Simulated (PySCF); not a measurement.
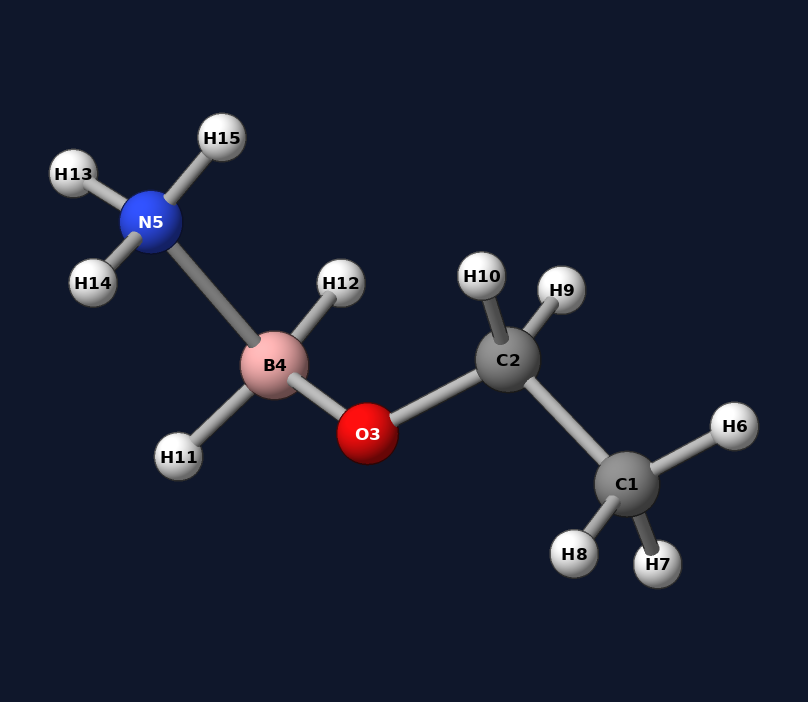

The questions are on isotropic NMR shieldings of the C atoms. The geometry was computed by an optimisation with GFN2-xTB. No frequency run is at hand to confirm it as a minimum. Properties computed with GIAO PBE0/pcSseg-1 NMR shielding, non-relativistic, gas phase (PySCF 2.14.0).

List the isotropic NMR shieldings of the C atoms.

| atom | σ (ppm) |
| --- | --- |
| C1 | 165.6 |
| C2 | 116.5 |

The geometry is semi-empirical. Around B such bond lengths and angles can be off by a tenth of an ångström or more and by several degrees, and values that hang on the shape move with them.

Run time: the PBE0/pcSseg-1 NMR shielding run behind this (15 atoms in its input) took 17 s of wall time on one thread of Intel Xeon Platinum 8488C, with a peak memory of 0.65 GiB. The host was shared, so the time is rough.
